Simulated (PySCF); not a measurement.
C2H8O2Si (SMILES COCO[SiH3])

```xyz
13

C    -2.1300    0.2251   -0.5286
O    -1.1241   -0.6873   -0.9252
C    -0.1274   -0.8570    0.0175
O     0.5915    0.3093    0.2206
Si    2.1924    0.5543    0.3028
H    -1.7085    1.2157   -0.3406
H    -2.8379    0.2749   -1.3522
H    -2.6357   -0.1292    0.3774
H     0.5100   -1.6609   -0.3671
H    -0.5556   -1.1660    0.9904
H     2.2057    2.0069    0.3332
H     2.8817   -0.0273   -0.8504
H     2.7334   -0.0580    1.5208
```

Geometry: GFN2-xTB.

Theory: CAM-B3LYP/def2-SVPD, SCF density, gas phase (PySCF 2.14.0).

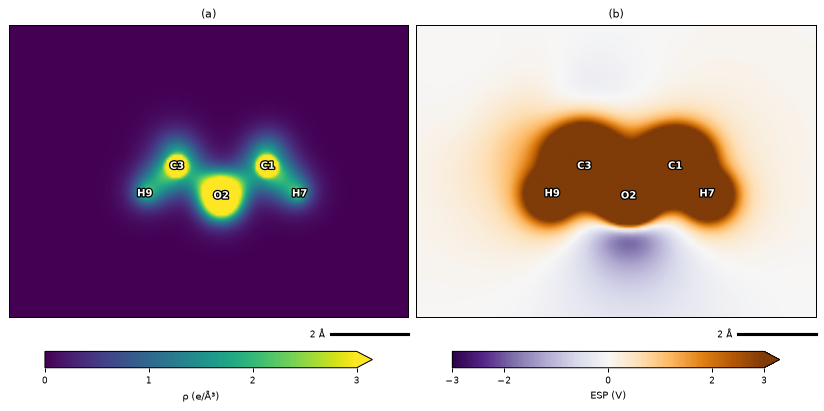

Figure 1. (a) total electron density; (b) electrostatic potential on the plane of atoms O2, C1 and H7.

What do the fields say about this system?

Answer. The section cuts through C, O and H sites.
C–O (1.38 Å): ρ is about 2.2 e/Å³ halfway, with its minimum of 1.9 e/Å³ about 0.5 Å from C.
C–H (1.09 Å): ρ at the midpoint is about 2 e/Å³.
In this plane, outside the dense part of the molecule, the potential is most negative (−1.9 V) near O2.

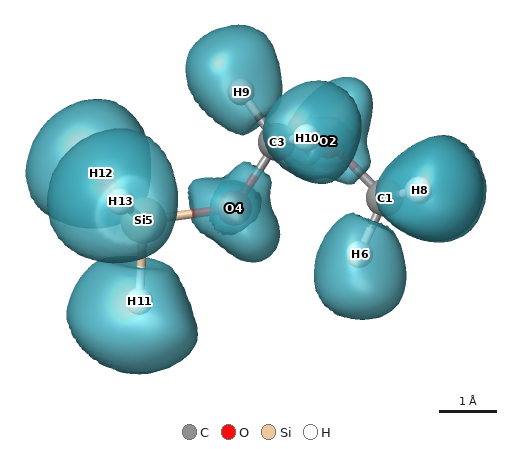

Figure 2. Isosurface of the ELF at 0.75 (cyan), seen at a tilt. Only the valence region is drawn (cores and ρ < 0.01 e/Å³ removed).

Where are the electrons localised?

Answer. At this value the surface marks out eight regions around hydrogen nuclei and two regions on O in which the atom's valence shell and bonds are merged. Along the contacts the grid gives the following. C–O (1.38 Å): the ELF peaks at about 0.90 between the atoms: a polar covalent bond. Si–O (1.62 Å): the ELF peaks at about 0.85 between the atoms; a short, strongly polar bond.

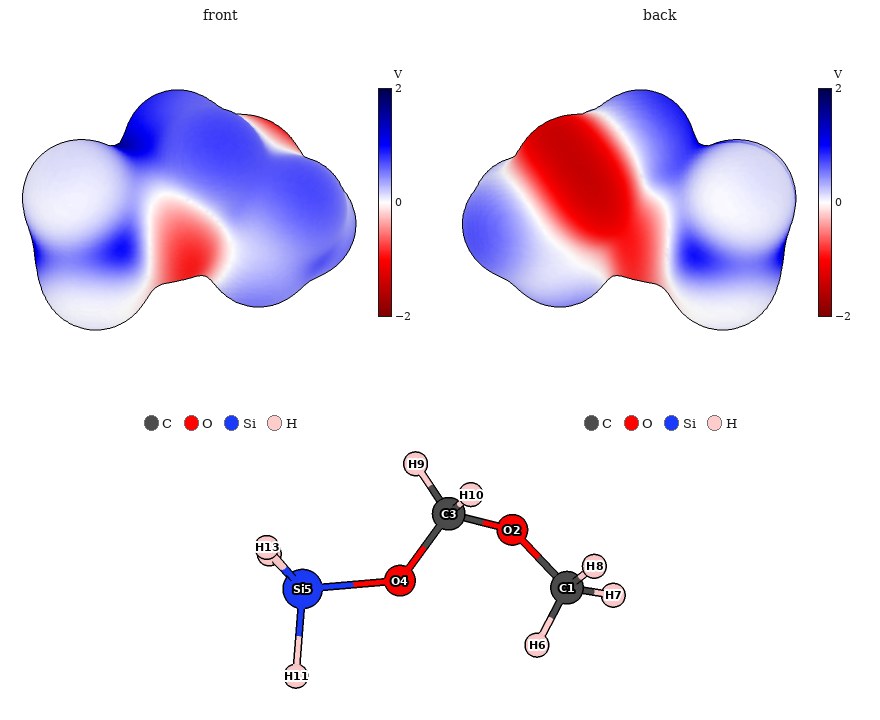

Figure 3. The molecular electrostatic potential painted on the density surface at 0.002 e/bohr³, seen from the front and from behind; red is negative and blue positive. The bare structure is drawn below in the same view.

Where is the surface potential most negative and most positive?

Answer. The most negative region (about −1.4 V) lies over O2, the most positive (about +1.7 V) over Si5. O2 is a likely acceptor of a hydrogen bond.

The TDDFT CAM-B3LYP/def2-SVPD run behind this (13 atoms in its input) took 49 s of wall time on one thread of Arm Neoverse N1, with a peak memory of 0.74 GiB. The host was shared, so the time is rough.
